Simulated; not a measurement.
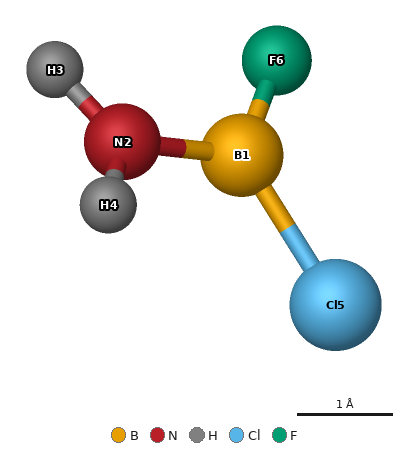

Starting structure of BNH₂ClF. Style: ball-and-stick. Shown at a tilt.

The run prepares the start of a later molecular dynamics calculation, from a guessed geometry.

Level of theory: RKS B3LYP-D4/def2-SVP.

Input
```yaml
crystal:
  periodic: [false, false, false]
  atoms:
    - { symbol: B, position_ang: [0.0, 0.0, 0.0] }
    - { symbol: "N", position_ang: [0.0, 0.0, 1.55] }
    - { symbol: H, position_ang: [-0.877, -0.2713, 2.08] }
    - { symbol: H, position_ang: [0.877, 0.2713, 2.08] }
    - { symbol: Cl, position_ang: [1.6108, 0.0, -0.93] }
    - { symbol: F, position_ang: [-1.1431, 0.0, -0.66] }
basis:
  gaussian: { orbitals: def2-SVP }
hamiltonian:
  xc: b3lyp
  dispersion: d4
relax:
  f_tol: 0.02
  max_steps: 40
```

Command:
```bash
dft run input.yaml --threads 1 --pin off --max-ram 2048MiB --backend cpu --events-out ev --progress --plain --runs-dir out
```

Where does the relaxation end?

Over 6 geometry steps the energy falls by 63.7 kJ/mol. Largest force component: 3.6 eV/Å at the start, 0.0075 eV/Å at the end. H3 moves most after the best rigid fit: 0.22 Å. By element the largest moves are H 0.22 Å, Cl 0.16 Å, F 0.14 Å, N 0.08 Å, B 0.08 Å. Among the contacts that change: B1–N2 1.550 → 1.393 Å, B1–Cl5 1.860 → 1.779 Å, N2–H3 1.060 → 1.013 Å, B1–F6 1.320 → 1.332 Å. Among the angles between lasting bonds that change: H3–N2–H4 120.0° → 115.2°, B1–N2–H4 120.0° → 123.0°. Cost: 22 s on 1 thread of Arm Neoverse V1, with other jobs on the host, peak memory 0.16 GiB.

Final geometry:

```xyz
6

B     0.0198   -0.0115    0.0758
N     0.0147    0.0023    1.4683
H    -0.8443   -0.0699    2.0007
H     0.8574    0.0843    2.0213
Cl    1.5392    0.1164   -0.8403
F    -1.1190   -0.1216   -0.6059
```

After the run, drawn alike:

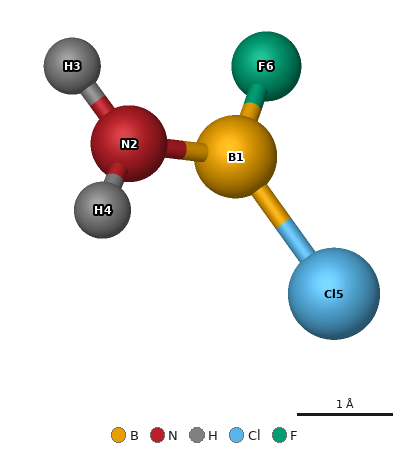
